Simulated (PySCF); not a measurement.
```csv
atom,x (Å),y (Å),z (Å)
C,-3.5178,0.0693,-0.2771
C,-2.4202,-0.4176,-0.2934
C,-1.1614,-1.0527,-0.3668
S,-1.0520,-2.5417,-1.2576
C,-0.0767,-0.5715,0.2168
C,1.0411,-0.1464,0.7230
C,1.9740,0.7337,0.0265
N,3.0174,1.1083,0.6197
H,-4.4689,0.5111,-0.2467
H,1.3420,-0.4168,1.7282
H,1.6835,1.0074,-0.9950
H,3.6403,1.7162,0.0962
```

Geometry: GFN2-xTB.

The calculation used UKS B3LYP, pcH-1 on C H N S, non-relativistic, mean-field spin-orbit, GIAO in PySCF 2.14.0, density-fitted response routines.

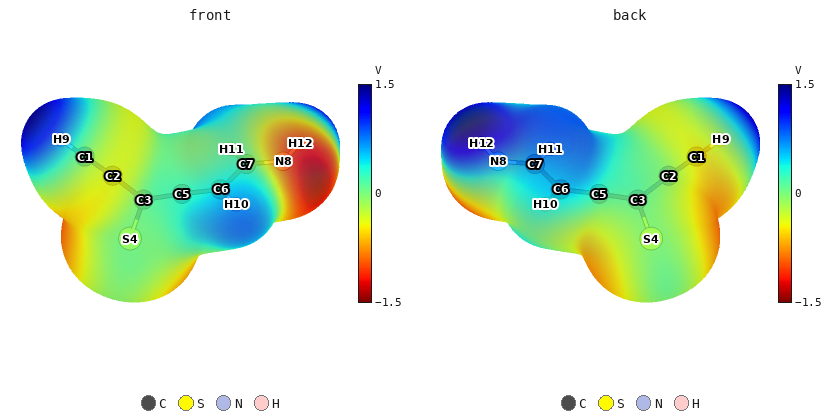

C6H4NS (SMILES [H]/N=C/C=[C]\C(=S)C#C) (doublet). The electrostatic potential painted on the density surface at 0.001 e/bohr³, seen from the front and from behind; the colour scale runs from red (negative) to blue (positive).

### Where is the surface potential most negative and most positive?

The most negative region (about −1.3 V, or −30 kcal/mol for a unit charge) lies over N8, the most positive (about +1.5 V, or +35 kcal/mol for a unit charge) over H9 and H12. N8 is a likely acceptor of a hydrogen bond.

The PySCF run behind this (12 atoms in its input) needed 59 s of wall time on one thread of Arm Neoverse V1, with a peak memory of 0.93 GiB. The host was shared with other jobs, which can slow a run.
